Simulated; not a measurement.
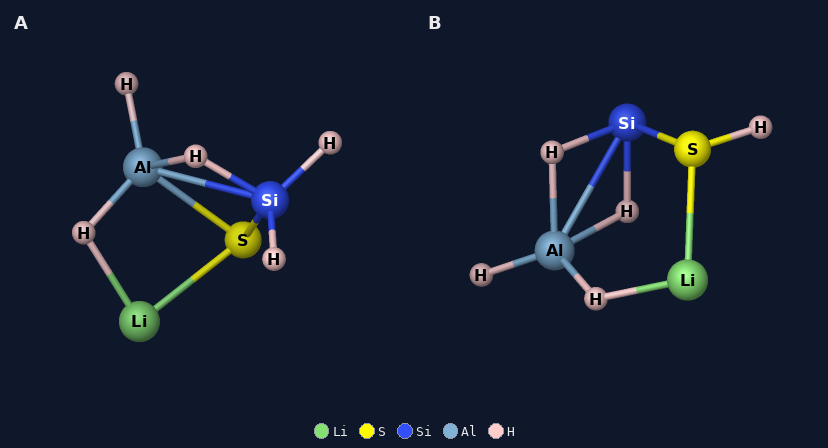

2 stationary structures of one formula. Charge +1, singlet. Geometries: PBE0-D4/def2-TZVP. Electronic energies: PBE0-D4/def2-TZVPP, without zero-point energy. No frequency run is at hand to confirm each as a minimum. Each is one conformer, not always the lowest.

> Which structure is the most stable?

A is lowest; B lies 34.3 kcal/mol above it.

Give E(B) − E(A) in kcal/mol at these levels too: PBE0-D4/def2-TZVPP; RHF-CCSD(T) (frozen core)/def2-TZVPP; PBE-D4/def2-TZVPP; B3LYP-D4/def2-TZVPP; PBE0-D4/def2-TZVP; ωB97M-V/def2-TZVPP; r2SCAN-D4/def2-TZVPP.

```tsv
level	E(B) − E(A) (kcal/mol)
PBE0-D4/def2-TZVPP	+34.3
RHF-CCSD(T) (frozen core)/def2-TZVPP	+34.6
PBE-D4/def2-TZVPP	+30.6
B3LYP-D4/def2-TZVPP	+31.9
PBE0-D4/def2-TZVP	+34.7
ωB97M-V/def2-TZVPP	+33.3
r2SCAN-D4/def2-TZVPP	+36.2
```

Cost: 14 timed runs behind this (inputs of 9 atoms) took 3.2 to 57 s of wall time each (median 7.3 s), on 2 threads of Arm Neoverse V1. The hosts were shared, and the program was a development build.
